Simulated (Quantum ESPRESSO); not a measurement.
# Band structure of LiBr

A single layer of LiBr with a hexagonal cell, flat; a = 4.238 Å in the plane. The plot shows bands taken from a PBE calculation by Quantum ESPRESSO (a plane-wave cutoff of 1034 eV). Dots are the computed points. Zero is the top of the valence band.

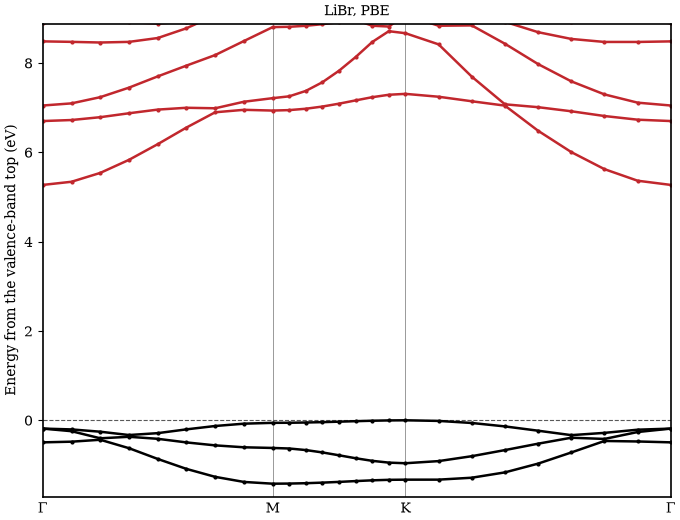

## Questions

1. Where on the path does the valence band peak?
2. Where is the bottom of the conduction band?
3. Is the gap on this path direct, and how large is it?

## Answers

1. At K.
2. At Γ.
3. Indirect, 5.27 eV; the smallest vertical gap is 5.46 eV.

PBE as a rule gives too small a gap, so the measured one is probably larger. The run leaves out spin–orbit coupling, which splits some of these bands by up to a few tenths of an eV.

Wall times in the study that this comes from, which may hold more runs than are used here (Quantum ESPRESSO's pw.x, PBE, LiBr, 2 atoms, cutoff 76 Ry), all on 4 MPI ranks of Arm Neoverse V1, shared host:

| run | k-mesh | wall time |
| --- | --- | --- |
| SCF | 9×9×1 | 14 s |
| bands at fixed density | – | 13 s |

Each time is that of one step. Some steps read the files of earlier runs, which need not all be listed here.

[This study's Quantum ESPRESSO runs used version 7.5.]
